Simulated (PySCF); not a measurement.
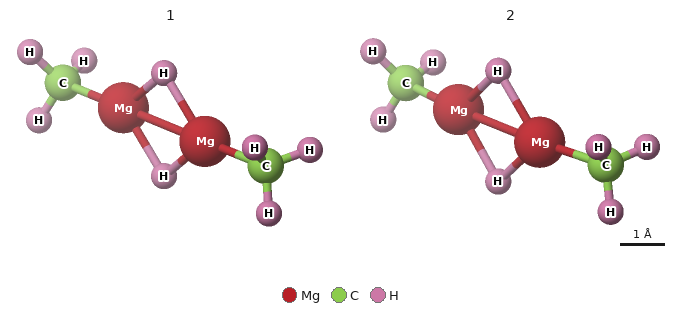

Two geometries of C₂H₈Mg₂, drawn at one scale. One is the start of a relaxation, the other its converged end. Style: ball-and-stick. Shown from a free direction.

The calculation used PySCF 2.14.0, density-fitted response routines, PBE0-D3(BJ)/def2-SVP geometry optimisation, gas phase. 

**Which geometry has the lower energy?**

Structure 1 is the relaxed one. The start comes from GFN1-xTB. Over 12 geometry steps the energy falls by 0.084 eV. The largest force component goes from 0.46 to 0.02 eV/Å. The atom that moves furthest after the best rigid fit is an H atom (0.23 Å). By element the largest moves are H 0.23 Å, Mg 0.16 Å, C 0.07 Å. Near-neighbour distances that change, for instance: H–Mg 1.943 → 1.888 Å, Mg–Mg 2.767 → 2.800 Å, C–Mg 2.063 → 2.089 Å, C–H 1.090 → 1.103 Å. Among the angles between lasting bonds that change: C–Mg–Mg 173.5° → 179.6°, Mg–H–Mg 90.8° → 95.6°, H–Mg–H 89.2° → 84.4°. The run took roughly 60 core-seconds on a shared host.
